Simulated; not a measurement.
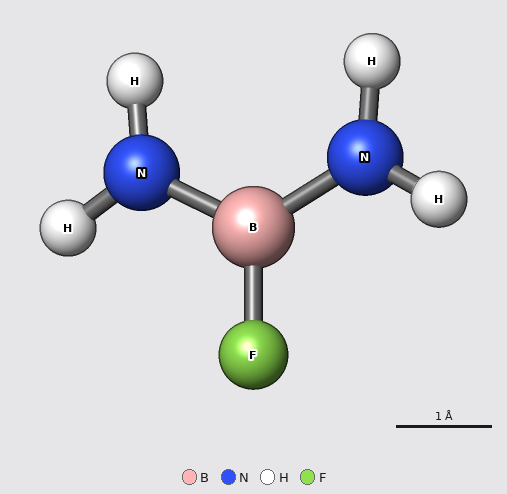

Fig. 1: The input geometry (ball-and-stick view, seen at a tilt). Bond lengths as drawn: B–F 1.36 Å, B–N 1.42 Å and H–N 1.01 to 1.02 Å.

**Molecular dynamics of BN₂H₄F (part 1 of 2)**

BN₂H₄F, computed with RKS PBE-D4/6-31G*.

It belongs to a series of runs on one base structure; here: dynamics from the start.

Input
```yaml
crystal:
  periodic: [false, false, false]
  atoms:
    - { symbol: B, position_ang: [0.09236, 0.111549, 0.06232] }
    - { symbol: "N", position_ang: [0.021359, -0.19827, 1.450531] }
    - { symbol: H, position_ang: [-0.843386, -0.07461, 1.96759] }
    - { symbol: H, position_ang: [0.830608, -0.370248, 2.037842] }
    - { symbol: "N", position_ang: [1.295982, 0.090443, -0.698628] }
    - { symbol: H, position_ang: [2.189427, -0.232593, -0.342627] }
    - { symbol: H, position_ang: [1.278263, 0.225465, -1.704529] }
    - { symbol: F, position_ang: [-1.062813, 0.448264, -0.577498] }
basis:
  gaussian: { orbitals: "6-31G*" }
hamiltonian:
  xc: pbe
  dispersion: d4
md:
  timestep: 0.25
  n_steps: 166
  ensemble: nve
  temperature: 700.0
  initial_velocities: maxwell_boltzmann
  seed: 779348
```

Launched with:
```bash
dft run input.yaml --threads 1 --pin off --max-ram 2048MiB --backend cpu --events-out ev --progress --plain --runs-dir out
```

Output
```
Engine: dft, aarch64-unknown-linux-gnu
Functional definition: PBE
  parameter kappa = 0.804
  parameter beta = 0.06672455060314922
  exchange = pbe_x(kappa = kappa, mu = beta*pi^2/3)
  correlation = pbe_c(beta = beta)
809 factors; their error is unknown
mean field evaluation 1: about -6422.9771 eV, gradient 7.8e1 eV
mean field evaluation 2: about -6405.3463 eV, gradient 1.2e2 eV
mean field evaluation 4: about -6434.4620 eV, gradient 6.7e0 eV
mean field evaluation 8: about -6434.5231 eV, gradient 1.5e-1 eV
mean field evaluation 16: about -6434.4810 eV, gradient 3.1e-4 eV
mean field -6434.48098388 eV, -236.4628147097 hartree, gradient 1.3e-5 eV, S^2 0.000000; 0 other end points of the search recorded, 0 dependent functions left out
the calculation of the forces begins
reference -6434.48100481 eV, -236.4628154788 hartree; 16, 16 occupied and 52, 52 virtual orbitals, 809 factors
md step     0: t =     0.00 fs  T =   700.0 K  F+E_penalty+E_count = -6434.58274302 eV  E_kin = 0.542892 eV  conserved = -6434.03985102 eV  (27 SCF iters)
these checks for a lower state are left out or cut short: starts, cluster_reference, orbital_swaps, neighbouring_geometries, increment
809 factors; their error is unknown
mean field -6434.47805383 eV, -236.4627070325 hartree, gradient 7.3e-6 eV, S^2 0.000000; 0 other end points of the search recorded, 0 dependent functions left out
the calculation of the forces begins
reference -6434.47807475 eV, -236.4627078013 hartree; 16, 16 occupied and 52, 52 virtual orbitals, 809 factors
md step     1: t =     0.25 fs  T =   696.3 K  F+E_penalty+E_count = -6434.57985620 eV  E_kin = 0.540006 eV  conserved = -6434.03984985 eV  (28 SCF iters)
[... from here on the SCF iterations and repeated set-up lines of each step are left out, up to the last step ...]
md step     2: t =     0.50 fs  T =   685.3 K  F+E_penalty+E_count = -6434.57131927 eV  E_kin = 0.531504 eV  conserved = -6434.03981496 eV  (29 SCF iters)
md step     3: t =     0.75 fs  T =   667.9 K  F+E_penalty+E_count = -6434.55774450 eV  E_kin = 0.517996 eV  conserved = -6434.03974846 eV  (28 SCF iters)
md step     4: t =     1.00 fs  T =   645.4 K  F+E_penalty+E_count = -6434.54023718 eV  E_kin = 0.500580 eV  conserved = -6434.03965720 eV  (29 SCF iters)
md step     5: t =     1.25 fs  T =   619.9 K  F+E_penalty+E_count = -6434.52028403 eV  E_kin = 0.480732 eV  conserved = -6434.03955246 eV  (28 SCF iters)
md step     6: t =     1.50 fs  T =   593.3 K  F+E_penalty+E_count = -6434.49957443 eV  E_kin = 0.460126 eV  conserved = -6434.03944848 eV  (28 SCF iters)
md step     7: t =     1.75 fs  T =   567.9 K  F+E_penalty+E_count = -6434.47977691 eV  E_kin = 0.440417 eV  conserved = -6434.03936018 eV  (28 SCF iters)
md step     8: t =     2.00 fs  T =   545.4 K  F+E_penalty+E_count = -6434.46230663 eV  E_kin = 0.423006 eV  conserved = -6434.03930045 eV  (28 SCF iters)
md step     9: t =     2.25 fs  T =   527.2 K  F+E_penalty+E_count = -6434.44812600 eV  E_kin = 0.408849 eV  conserved = -6434.03927730 eV  (28 SCF iters)
md step    10: t =     2.50 fs  T =   513.6 K  F+E_penalty+E_count = -6434.43761892 eV  E_kin = 0.398326 eV  conserved = -6434.03929258 eV  (28 SCF iters)
md step    11: t =     2.75 fs  T =   504.4 K  F+E_penalty+E_count = -6434.43056236 eV  E_kin = 0.391221 eV  conserved = -6434.03934147 eV  (29 SCF iters)
md step    12: t =     3.00 fs  T =   498.7 K  F+E_penalty+E_count = -6434.42620011 eV  E_kin = 0.386786 eV  conserved = -6434.03941382 eV  (30 SCF iters)
md step    13: t =     3.25 fs  T =   495.0 K  F+E_penalty+E_count = -6434.42339903 eV  E_kin = 0.383903 eV  conserved = -6434.03949645 eV  (30 SCF iters)
md step    14: t =     3.50 fs  T =   491.6 K  F+E_penalty+E_count = -6434.42085313 eV  E_kin = 0.381277 eV  conserved = -6434.03957593 eV  (30 SCF iters)
md step    15: t =     3.75 fs  T =   486.9 K  F+E_penalty+E_count = -6434.41729377 eV  E_kin = 0.377653 eV  conserved = -6434.03964078 eV  (30 SCF iters)
md step    16: t =     4.00 fs  T =   479.6 K  F+E_penalty+E_count = -6434.41167091 eV  E_kin = 0.371988 eV  conserved = -6434.03968315 eV  (30 SCF iters)
md step    17: t =     4.25 fs  T =   468.8 K  F+E_penalty+E_count = -6434.40328063 eV  E_kin = 0.363581 eV  conserved = -6434.03969914 eV  (30 SCF iters)
md step    18: t =     4.50 fs  T =   454.0 K  F+E_penalty+E_count = -6434.39183080 eV  E_kin = 0.352142 eV  conserved = -6434.03968861 eV  (28 SCF iters)
md step    19: t =     4.75 fs  T =   435.5 K  F+E_penalty+E_count = -6434.37744805 eV  E_kin = 0.337794 eV  conserved = -6434.03965436 eV  (31 SCF iters)
md step    20: t =     5.00 fs  T =   413.9 K  F+E_penalty+E_count = -6434.36063770 eV  E_kin = 0.321037 eV  conserved = -6434.03960117 eV  (31 SCF iters)
md step    21: t =     5.25 fs  T =   390.3 K  F+E_penalty+E_count = -6434.34221136 eV  E_kin = 0.302677 eV  conserved = -6434.03953484 eV  (31 SCF iters)
md step    22: t =     5.50 fs  T =   365.8 K  F+E_penalty+E_count = -6434.32319595 eV  E_kin = 0.283734 eV  conserved = -6434.03946163 eV  (31 SCF iters)
md step    23: t =     5.75 fs  T =   342.1 K  F+E_penalty+E_count = -6434.30473456 eV  E_kin = 0.265347 eV  conserved = -6434.03938774 eV  (31 SCF iters)
md step    24: t =     6.00 fs  T =   320.6 K  F+E_penalty+E_count = -6434.28798671 eV  E_kin = 0.248668 eV  conserved = -6434.03931908 eV  (30 SCF iters)
md step    25: t =     6.25 fs  T =   302.7 K  F+E_penalty+E_count = -6434.27403265 eV  E_kin = 0.234772 eV  conserved = -6434.03926108 eV  (30 SCF iters)
md step    26: t =     6.50 fs  T =   289.6 K  F+E_penalty+E_count = -6434.26378493 eV  E_kin = 0.224566 eV  conserved = -6434.03921853 eV  (30 SCF iters)
md step    27: t =     6.75 fs  T =   282.0 K  F+E_penalty+E_count = -6434.25791096 eV  E_kin = 0.218716 eV  conserved = -6434.03919532 eV  (30 SCF iters)
md step    28: t =     7.00 fs  T =   280.5 K  F+E_penalty+E_count = -6434.25677042 eV  E_kin = 0.217576 eV  conserved = -6434.03919415 eV  (31 SCF iters)
md step    29: t =     7.25 fs  T =   285.2 K  F+E_penalty+E_count = -6434.26037251 eV  E_kin = 0.221156 eV  conserved = -6434.03921618 eV  (31 SCF iters)
md step    30: t =     7.50 fs  T =   295.4 K  F+E_penalty+E_count = -6434.26835840 eV  E_kin = 0.229098 eV  conserved = -6434.03926073 eV  (31 SCF iters)
md step    31: t =     7.75 fs  T =   310.3 K  F+E_penalty+E_count = -6434.28001317 eV  E_kin = 0.240688 eV  conserved = -6434.03932511 eV  (31 SCF iters)
md step    32: t =     8.00 fs  T =   328.7 K  F+E_penalty+E_count = -6434.29430988 eV  E_kin = 0.254905 eV  conserved = -6434.03940464 eV  (31 SCF iters)
md step    33: t =     8.25 fs  T =   348.8 K  F+E_penalty+E_count = -6434.30998557 eV  E_kin = 0.270493 eV  conserved = -6434.03949281 eV  (30 SCF iters)
md step    34: t =     8.50 fs  T =   368.8 K  F+E_penalty+E_count = -6434.32564591 eV  E_kin = 0.286064 eV  conserved = -6434.03958169 eV  (31 SCF iters)
md step    35: t =     8.75 fs  T =   387.1 K  F+E_penalty+E_count = -6434.33989162 eV  E_kin = 0.300229 eV  conserved = -6434.03966258 eV  (31 SCF iters)
md step    36: t =     9.00 fs  T =   401.9 K  F+E_penalty+E_count = -6434.35145664 eV  E_kin = 0.311730 eV  conserved = -6434.03972673 eV  (30 SCF iters)
md step    37: t =     9.25 fs  T =   412.1 K  F+E_penalty+E_count = -6434.35934514 eV  E_kin = 0.319579 eV  conserved = -6434.03976652 eV  (27 SCF iters)
md step    38: t =     9.50 fs  T =   416.7 K  F+E_penalty+E_count = -6434.36295118 eV  E_kin = 0.323175 eV  conserved = -6434.03977630 eV  (31 SCF iters)
md step    39: t =     9.75 fs  T =   415.7 K  F+E_penalty+E_count = -6434.36214455 eV  E_kin = 0.322391 eV  conserved = -6434.03975369 eV  (31 SCF iters)
md step    40: t =    10.00 fs  T =   409.5 K  F+E_penalty+E_count = -6434.35730503 eV  E_kin = 0.317605 eV  conserved = -6434.03970035 eV  (31 SCF iters)
md step    41: t =    10.25 fs  T =   399.3 K  F+E_penalty+E_count = -6434.34929231 eV  E_kin = 0.309670 eV  conserved = -6434.03962262 eV  (31 SCF iters)
md step    42: t =    10.50 fs  T =   386.6 K  F+E_penalty+E_count = -6434.33934482 eV  E_kin = 0.299814 eV  conserved = -6434.03953093 eV  (31 SCF iters)
md step    43: t =    10.75 fs  T =   373.2 K  F+E_penalty+E_count = -6434.32891433 eV  E_kin = 0.289476 eV  conserved = -6434.03943865 eV  (30 SCF iters)
md step    44: t =    11.00 fs  T =   361.2 K  F+E_penalty+E_count = -6434.31945620 eV  E_kin = 0.280096 eV  conserved = -6434.03936011 eV  (30 SCF iters)
md step    45: t =    11.25 fs  T =   351.9 K  F+E_penalty+E_count = -6434.31220758 eV  E_kin = 0.272900 eV  conserved = -6434.03930756 eV  (31 SCF iters)
md step    46: t =    11.50 fs  T =   346.5 K  F+E_penalty+E_count = -6434.30799558 eV  E_kin = 0.268706 eV  conserved = -6434.03928915 eV  (31 SCF iters)
md step    47: t =    11.75 fs  T =   345.3 K  F+E_penalty+E_count = -6434.30711132 eV  E_kin = 0.267804 eV  conserved = -6434.03930698 eV  (31 SCF iters)
md step    48: t =    12.00 fs  T =   348.0 K  F+E_penalty+E_count = -6434.30927661 eV  E_kin = 0.269920 eV  conserved = -6434.03935686 eV  (30 SCF iters)
md step    49: t =    12.25 fs  T =   353.7 K  F+E_penalty+E_count = -6434.31370758 eV  E_kin = 0.274278 eV  conserved = -6434.03942934 eV  (29 SCF iters)
md step    50: t =    12.50 fs  T =   360.7 K  F+E_penalty+E_count = -6434.31925937 eV  E_kin = 0.279747 eV  conserved = -6434.03951194 eV  (29 SCF iters)
md step    51: t =    12.75 fs  T =   367.5 K  F+E_penalty+E_count = -6434.32461962 eV  E_kin = 0.285028 eV  conserved = -6434.03959162 eV  (29 SCF iters)
md step    52: t =    13.00 fs  T =   372.4 K  F+E_penalty+E_count = -6434.32851159 eV  E_kin = 0.288854 eV  conserved = -6434.03965710 eV  (29 SCF iters)
md step    53: t =    13.25 fs  T =   374.1 K  F+E_penalty+E_count = -6434.32987228 eV  E_kin = 0.290172 eV  conserved = -6434.03970041 eV  (29 SCF iters)
md step    54: t =    13.50 fs  T =   371.7 K  F+E_penalty+E_count = -6434.32798084 eV  E_kin = 0.288263 eV  conserved = -6434.03971747 eV  (30 SCF iters)
md step    55: t =    13.75 fs  T =   364.7 K  F+E_penalty+E_count = -6434.32252729 eV  E_kin = 0.282819 eV  conserved = -6434.03970783 eV  (26 SCF iters)
md step    56: t =    14.00 fs  T =   353.2 K  F+E_penalty+E_count = -6434.31362350 eV  E_kin = 0.273949 eV  conserved = -6434.03967410 eV  (30 SCF iters)
md step    57: t =    14.25 fs  T =   338.0 K  F+E_penalty+E_count = -6434.30176627 eV  E_kin = 0.262145 eV  conserved = -6434.03962099 eV  (30 SCF iters)
md step    58: t =    14.50 fs  T =   320.0 K  F+E_penalty+E_count = -6434.28776601 eV  E_kin = 0.248212 eV  conserved = -6434.03955439 eV  (31 SCF iters)
md step    59: t =    14.75 fs  T =   300.7 K  F+E_penalty+E_count = -6434.27265487 eV  E_kin = 0.233174 eV  conserved = -6434.03948070 eV  (30 SCF iters)
md step    60: t =    15.00 fs  T =   281.3 K  F+E_penalty+E_count = -6434.25758508 eV  E_kin = 0.218179 eV  conserved = -6434.03940635 eV  (30 SCF iters)
md step    61: t =    15.25 fs  T =   263.5 K  F+E_penalty+E_count = -6434.24372581 eV  E_kin = 0.204388 eV  conserved = -6434.03933741 eV  (30 SCF iters)
md step    62: t =    15.50 fs  T =   248.7 K  F+E_penalty+E_count = -6434.23216486 eV  E_kin = 0.192886 eV  conserved = -6434.03927930 eV  (30 SCF iters)
md step    63: t =    15.75 fs  T =   238.0 K  F+E_penalty+E_count = -6434.22381989 eV  E_kin = 0.184583 eV  conserved = -6434.03923682 eV  (30 SCF iters)
md step    64: t =    16.00 fs  T =   232.3 K  F+E_penalty+E_count = -6434.21936282 eV  E_kin = 0.180149 eV  conserved = -6434.03921341 eV  (30 SCF iters)
md step    65: t =    16.25 fs  T =   232.0 K  F+E_penalty+E_count = -6434.21916291 eV  E_kin = 0.179952 eV  conserved = -6434.03921128 eV  (30 SCF iters)
md step    66: t =    16.50 fs  T =   237.3 K  F+E_penalty+E_count = -6434.22325179 eV  E_kin = 0.184021 eV  conserved = -6434.03923099 eV  (30 SCF iters)
md step    67: t =    16.75 fs  T =   247.6 K  F+E_penalty+E_count = -6434.23131439 eV  E_kin = 0.192043 eV  conserved = -6434.03927141 eV  (30 SCF iters)
md step    68: t =    17.00 fs  T =   262.2 K  F+E_penalty+E_count = -6434.24270807 eV  E_kin = 0.203378 eV  conserved = -6434.03932960 eV  (30 SCF iters)
md step    69: t =    17.25 fs  T =   279.9 K  F+E_penalty+E_count = -6434.25651017 eV  E_kin = 0.217109 eV  conserved = -6434.03940108 eV  (30 SCF iters)
md step    70: t =    17.50 fs  T =   299.3 K  F+E_penalty+E_count = -6434.27159172 eV  E_kin = 0.232112 eV  conserved = -6434.03947965 eV  (30 SCF iters)
md step    71: t =    17.75 fs  T =   318.7 K  F+E_penalty+E_count = -6434.28671418 eV  E_kin = 0.247156 eV  conserved = -6434.03955841 eV  (30 SCF iters)
md step    72: t =    18.00 fs  T =   336.5 K  F+E_penalty+E_count = -6434.30064115 eV  E_kin = 0.261011 eV  conserved = -6434.03962993 eV  (30 SCF iters)
md step    73: t =    18.25 fs  T =   351.5 K  F+E_penalty+E_count = -6434.31225725 eV  E_kin = 0.272571 eV  conserved = -6434.03968667 eV  (27 SCF iters)
md step    74: t =    18.50 fs  T =   362.3 K  F+E_penalty+E_count = -6434.32068440 eV  E_kin = 0.280962 eV  conserved = -6434.03972229 eV  (30 SCF iters)
md step    75: t =    18.75 fs  T =   368.3 K  F+E_penalty+E_count = -6434.32538159 eV  E_kin = 0.285649 eV  conserved = -6434.03973216 eV  (30 SCF iters)
md step    76: t =    19.00 fs  T =   369.4 K  F+E_penalty+E_count = -6434.32621562 eV  E_kin = 0.286501 eV  conserved = -6434.03971432 eV  (30 SCF iters)
md step    77: t =    19.25 fs  T =   366.0 K  F+E_penalty+E_count = -6434.32348912 eV  E_kin = 0.283819 eV  conserved = -6434.03967021 eV  (30 SCF iters)
md step    78: t =    19.50 fs  T =   358.9 K  F+E_penalty+E_count = -6434.31791486 eV  E_kin = 0.278310 eV  conserved = -6434.03960505 eV  (30 SCF iters)
md step    79: t =    19.75 fs  T =   349.4 K  F+E_penalty+E_count = -6434.31053159 eV  E_kin = 0.271004 eV  conserved = -6434.03952761 eV  (30 SCF iters)
md step    80: t =    20.00 fs  T =   339.3 K  F+E_penalty+E_count = -6434.30256557 eV  E_kin = 0.263116 eV  conserved = -6434.03944909 eV  (30 SCF iters)
md step    81: t =    20.25 fs  T =   329.9 K  F+E_penalty+E_count = -6434.29525416 eV  E_kin = 0.255872 eV  conserved = -6434.03938167 eV  (30 SCF iters)
md step    82: t =    20.50 fs  T =   322.8 K  F+E_penalty+E_count = -6434.28965688 eV  E_kin = 0.250321 eV  conserved = -6434.03933619 eV  (31 SCF iters)
md step    83: t =    20.75 fs  T =   318.7 K  F+E_penalty+E_count = -6434.28648758 eV  E_kin = 0.247167 eV  conserved = -6434.03932013 eV  (30 SCF iters)
md step    84: t =    21.00 fs  T =   318.0 K  F+E_penalty+E_count = -6434.28599921 eV  E_kin = 0.246663 eV  conserved = -6434.03933595 eV  (30 SCF iters)
md step    85: t =    21.25 fs  T =   320.5 K  F+E_penalty+E_count = -6434.28794476 eV  E_kin = 0.248564 eV  conserved = -6434.03938084 eV  (30 SCF iters)
md step    86: t =    21.50 fs  T =   325.2 K  F+E_penalty+E_count = -6434.29162114 eV  E_kin = 0.252174 eV  conserved = -6434.03944721 eV  (30 SCF iters)
md step    87: t =    21.75 fs  T =   330.7 K  F+E_penalty+E_count = -6434.29598636 eV  E_kin = 0.256462 eV  conserved = -6434.03952424 eV  (30 SCF iters)
md step    88: t =    22.00 fs  T =   335.5 K  F+E_penalty+E_count = -6434.29982553 eV  E_kin = 0.260225 eV  conserved = -6434.03960032 eV  (30 SCF iters)
md step    89: t =    22.25 fs  T =   338.2 K  F+E_penalty+E_count = -6434.30193272 eV  E_kin = 0.262268 eV  conserved = -6434.03966475 eV  (30 SCF iters)
md step    90: t =    22.50 fs  T =   337.3 K  F+E_penalty+E_count = -6434.30127811 eV  E_kin = 0.261568 eV  conserved = -6434.03970966 eV  (30 SCF iters)
md step    91: t =    22.75 fs  T =   331.9 K  F+E_penalty+E_count = -6434.29713540 eV  E_kin = 0.257405 eV  conserved = -6434.03973015 eV  (27 SCF iters)
md step    92: t =    23.00 fs  T =   321.6 K  F+E_penalty+E_count = -6434.28915884 eV  E_kin = 0.249434 eV  conserved = -6434.03972507 eV  (30 SCF iters)
md step    93: t =    23.25 fs  T =   306.5 K  F+E_penalty+E_count = -6434.27740577 eV  E_kin = 0.237710 eV  conserved = -6434.03969616 eV  (31 SCF iters)
md step    94: t =    23.50 fs  T =   287.1 K  F+E_penalty+E_count = -6434.26231307 eV  E_kin = 0.222666 eV  conserved = -6434.03964731 eV  (31 SCF iters)
md step    95: t =    23.75 fs  T =   264.4 K  F+E_penalty+E_count = -6434.24463798 eV  E_kin = 0.205054 eV  conserved = -6434.03958388 eV  (30 SCF iters)
md step    96: t =    24.00 fs  T =   239.7 K  F+E_penalty+E_count = -6434.22537535 eV  E_kin = 0.185864 eV  conserved = -6434.03951171 eV  (30 SCF iters)
md step    97: t =    24.25 fs  T =   214.3 K  F+E_penalty+E_count = -6434.20566345 eV  E_kin = 0.166226 eV  conserved = -6434.03943702 eV  (30 SCF iters)
md step    98: t =    24.50 fs  T =   190.0 K  F+E_penalty+E_count = -6434.18668541 eV  E_kin = 0.147320 eV  conserved = -6434.03936571 eV  (30 SCF iters)
md step    99: t =    24.75 fs  T =   168.0 K  F+E_penalty+E_count = -6434.16957425 eV  E_kin = 0.130271 eV  conserved = -6434.03930307 eV  (30 SCF iters)
md step   100: t =    25.00 fs  T =   149.7 K  F+E_penalty+E_count = -6434.15532640 eV  E_kin = 0.116073 eV  conserved = -6434.03925376 eV  (30 SCF iters)
md step   101: t =    25.25 fs  T =   136.0 K  F+E_penalty+E_count = -6434.14472707 eV  E_kin = 0.105506 eV  conserved = -6434.03922131 eV  (31 SCF iters)
md step   102: t =    25.50 fs  T =   127.8 K  F+E_penalty+E_count = -6434.13829254 eV  E_kin = 0.099084 eV  conserved = -6434.03920806 eV  (30 SCF iters)
md step   103: t =    25.75 fs  T =   125.1 K  F+E_penalty+E_count = -6434.13623214 eV  E_kin = 0.097017 eV  conserved = -6434.03921500 eV  (31 SCF iters)
md step   104: t =    26.00 fs  T =   127.9 K  F+E_penalty+E_count = -6434.13843334 eV  E_kin = 0.099192 eV  conserved = -6434.03924152 eV  (30 SCF iters)
md step   105: t =    26.25 fs  T =   135.6 K  F+E_penalty+E_count = -6434.14447210 eV  E_kin = 0.105187 eV  conserved = -6434.03928540 eV  (30 SCF iters)
md step   106: t =    26.50 fs  T =   147.4 K  F+E_penalty+E_count = -6434.15364913 eV  E_kin = 0.114306 eV  conserved = -6434.03934290 eV  (30 SCF iters)
md step   107: t =    26.75 fs  T =   162.0 K  F+E_penalty+E_count = -6434.16505074 eV  E_kin = 0.125642 eV  conserved = -6434.03940894 eV  (31 SCF iters)
md step   108: t =    27.00 fs  T =   178.1 K  F+E_penalty+E_count = -6434.17763136 eV  E_kin = 0.138154 eV  conserved = -6434.03947739 eV  (30 SCF iters)
md step   109: t =    27.25 fs  T =   194.4 K  F+E_penalty+E_count = -6434.19031212 eV  E_kin = 0.150771 eV  conserved = -6434.03954151 eV  (27 SCF iters)
md step   110: t =    27.50 fs  T =   209.5 K  F+E_penalty+E_count = -6434.20208861 eV  E_kin = 0.162494 eV  conserved = -6434.03959445 eV  (31 SCF iters)
md step   111: t =    27.75 fs  T =   222.4 K  F+E_penalty+E_count = -6434.21213860 eV  E_kin = 0.172509 eV  conserved = -6434.03963009 eV  (31 SCF iters)
md step   112: t =    28.00 fs  T =   232.4 K  F+E_penalty+E_count = -6434.21991829 eV  E_kin = 0.180275 eV  conserved = -6434.03964372 eV  (30 SCF iters)
md step   113: t =    28.25 fs  T =   239.3 K  F+E_penalty+E_count = -6434.22523542 eV  E_kin = 0.185603 eV  conserved = -6434.03963281 eV  (30 SCF iters)
md step   114: t =    28.50 fs  T =   243.3 K  F+E_penalty+E_count = -6434.22828643 eV  E_kin = 0.188689 eV  conserved = -6434.03959777 eV  (31 SCF iters)
md step   115: t =    28.75 fs  T =   245.1 K  F+E_penalty+E_count = -6434.22964737 eV  E_kin = 0.190105 eV  conserved = -6434.03954235 eV  (30 SCF iters)
md step   116: t =    29.00 fs  T =   245.9 K  F+E_penalty+E_count = -6434.23021251 eV  E_kin = 0.190739 eV  conserved = -6434.03947353 eV  (31 SCF iters)
md step   117: t =    29.25 fs  T =   247.2 K  F+E_penalty+E_count = -6434.23108242 eV  E_kin = 0.191681 eV  conserved = -6434.03940101 eV  (30 SCF iters)
md step   118: t =    29.50 fs  T =   250.2 K  F+E_penalty+E_count = -6434.23341184 eV  E_kin = 0.194076 eV  conserved = -6434.03933576 eV  (30 SCF iters)
md step   119: t =    29.75 fs  T =   256.5 K  F+E_penalty+E_count = -6434.23823816 eV  E_kin = 0.198950 eV  conserved = -6434.03928828 eV  (30 SCF iters)
md step   120: t =    30.00 fs  T =   267.0 K  F+E_penalty+E_count = -6434.24631754 eV  E_kin = 0.207051 eV  conserved = -6434.03926675 eV  (30 SCF iters)
md step   121: t =    30.25 fs  T =   282.0 K  F+E_penalty+E_count = -6434.25799753 eV  E_kin = 0.218722 eV  conserved = -6434.03927547 eV  (30 SCF iters)
md step   122: t =    30.50 fs  T =   301.5 K  F+E_penalty+E_count = -6434.27315012 eV  E_kin = 0.233836 eV  conserved = -6434.03931402 eV  (29 SCF iters)
```

Run time: the PBE-D4/6-31G* dynamics run behind this (8 atoms in its input) took 4 min of wall time on one thread of Arm Neoverse V2, with a peak memory of 0.11 GiB. The host was shared, and the program was a development build.
